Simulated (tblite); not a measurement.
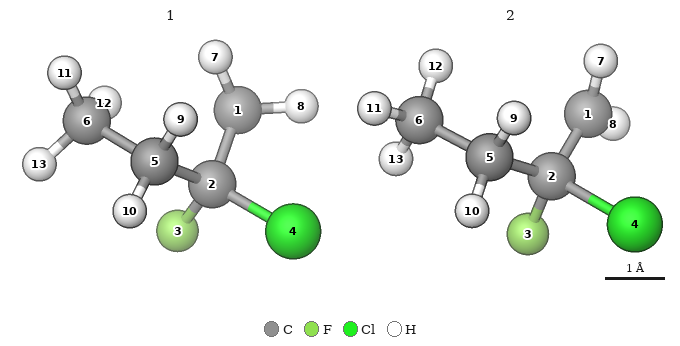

Two geometries of C4H7ClF (multiplicity 2), drawn at one scale. One is the start of a relaxation, the other its converged end. The picture is a ball-and-stick view, seen at a tilt.

These are results of tblite, GFN2-xTB geometry optimisation, gas phase, not measurements. 

Which one is relaxed?

Answer. Structure 2 is the relaxed one. The energy falls by 18.7 kcal/mol in 101 geometry steps. H8 moves most after the best rigid fit: 1.00 Å. Largest moves by element: H 1.00 Å, Cl 0.35 Å, F 0.27 Å, C 0.19 Å. Near-neighbour distances that change, for instance: C2–Cl4 1.780 → 1.937 Å, C1–C2 1.500 → 1.426 Å, C1–H7 1.121 → 1.071 Å, C5–H9 1.120 → 1.090 Å. Bond angles that change, for instance: C1–C2–C5 106.4° → 118.5°, H7–C1–H8 110.2° → 119.6°, F3–C2–Cl4 111.4° → 103.0°. Groups turn about C5–C6 by about 40°. Cost: 0.45 s on 1 thread of Arm Neoverse V2, on a shared host.
